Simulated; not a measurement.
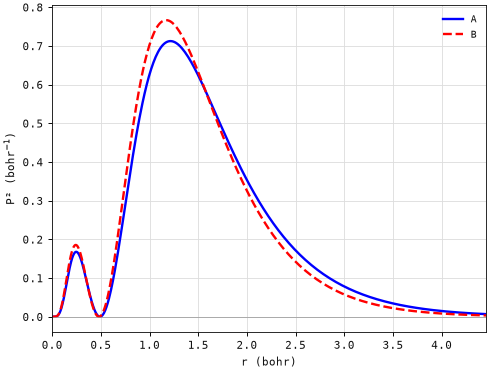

Two nuclei with the same 43 electrons, [Kr] 4d5 5s2 (open shells shared over both j by 2j + 1), were computed: Ru⁺; Z = 43.5 with 43 electrons. The calculation used the in-house radial solver at this level: Dirac Kohn-Sham, PBE, spin-unpolarised, spherical densities, point nucleus.

The plot shows P² of the 4d3/2 orbital in both runs (large components where relativistic).

Q: Which curve belongs to which run?

Answer: A is Z = 43.5 with 43 electrons (⟨r⟩ = 1.59 bohr, eigenvalue −12.4 eV); B is Ru⁺ (⟨r⟩ = 1.49 bohr, eigenvalue −18.7 eV). The larger nuclear charge pulls the orbital in.

Two timed runs behind this took 0.14 s of wall time each, on one thread (processor not recorded).
